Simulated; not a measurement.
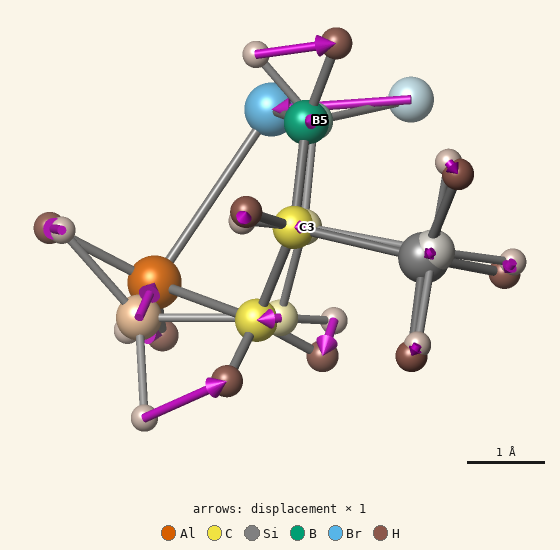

A relaxation of C$_{2}$H$_{9}$AlBBrSi. The starting structure is drawn faded, the final one solid; purple arrows show the displacements, at their true length. The two geometries are superimposed by the best rigid fit.

The picture is a ball-and-stick view, seen from a free direction.

The run was meant to prepare an end point of a later path (hydrogen shift) calculation, from a guessed geometry; whether the relaxed structure still is that end point isn't judged here.

The calculation used UKS PBE/def2-SVP. Settings: collinear spin; force threshold 0.02 eV/Å; at most 50 steps.

What happened in the run?

Answer. The energy falls by 4.491 eV in 31 accepted moves (33 points after the start). The largest force component goes from 4.3 to 0.018 eV/Å. The line search rejected the trial steps at points 23, 31 of the run, counted from 0. The atom that moves furthest after the best rigid fit is the Br atom (1.84 Å). Largest moves by element: Br 1.84 Å, H 1.39 Å, Al 0.74 Å, C 0.34 Å, B 0.19 Å, Si 0.16 Å. Some distances before and after: Al–Br 4.594 → 2.745 Å, Al–H 1.540 → 2.630 Å, C–H 2.199 → 1.112 Å, H–Si 1.432 → 1.506 Å. New bonds form: Al–Br (4.59 → 2.74 Å), C–H (2.20 → 1.11 Å). Bonds break: Al–H (1.54 → 2.63 Å). Bond angles that change, for instance: C–B–H 117.7° → 127.6°, H–Al–H 111.9° → 120.0°, C–Si–H 105.8° → 112.4°. Among other motions, torsion angles change about B–C by about 60°, C–C by about 35°.

Cost: the PBE/def2-SVP relaxation behind this (15 atoms in its input) took 4.5 min of wall time on 4 threads of Arm Neoverse N1. Command: `dft run input.yaml --threads 4 --pin off --max-ram 5120MiB --backend cpu --events-out ev --progress --plain --runs-dir out`. The host was shared with other jobs. The program was a development build.
